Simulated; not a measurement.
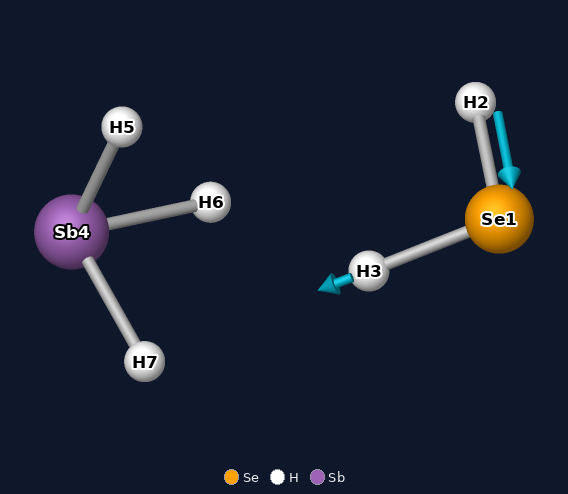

The arrows show one normal mode. Harmonic vibrations computed with RKS PBE0-D4/def2-TZVP, core potentials on Sb at a stationary point of the same level.

Question: Describe the motion.

Answer: Mostly Se–H stretching.

Question: Estimate its harmonic wavenumber.

Answer: 2464 cm⁻¹; it is mode 15 of 15 counted from the lowest.

Time and hardware: the PBE0-D4/def2-TZVP vibrational analysis behind this (7 atoms in its input) took 43 s of wall time on 4 threads of Arm Neoverse V1. The host was shared, and the program was a development build.
